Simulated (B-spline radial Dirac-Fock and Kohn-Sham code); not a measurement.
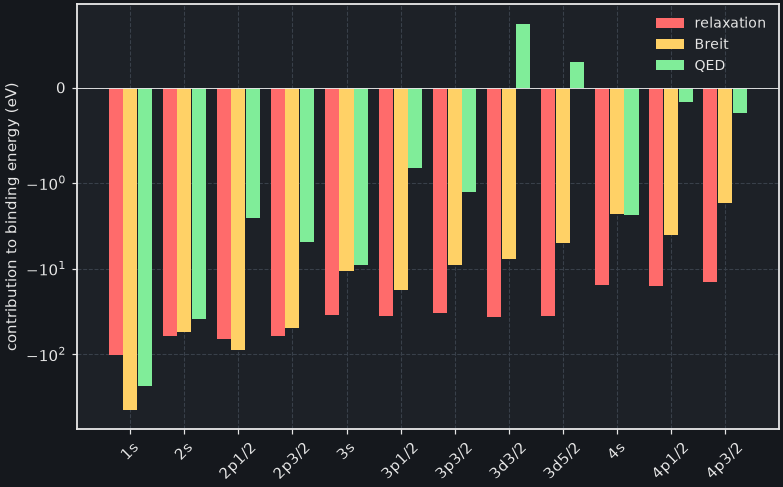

Bars give the relaxation, Breit and QED contributions (eV) to the binding energies of the deepest subshells, counted from the Koopmans value, on an axis that is logarithmic beyond ±1 eV. Species: thorium in charge state +1 (Th⁺) in the configuration [Rn] 6d1 7s2, inside a Watson sphere of charge −1 and radius 2.2 Å that stands in for a crystal. Method: Dirac–Fock ΔSCF (average of configuration, Fermi nucleus, Breit and QED terms, no correlation) (computed with a B-spline radial atomic code). Open shells are averaged over j.

For which subshell is the relaxation energy largest in size?

1s, −103 eV.
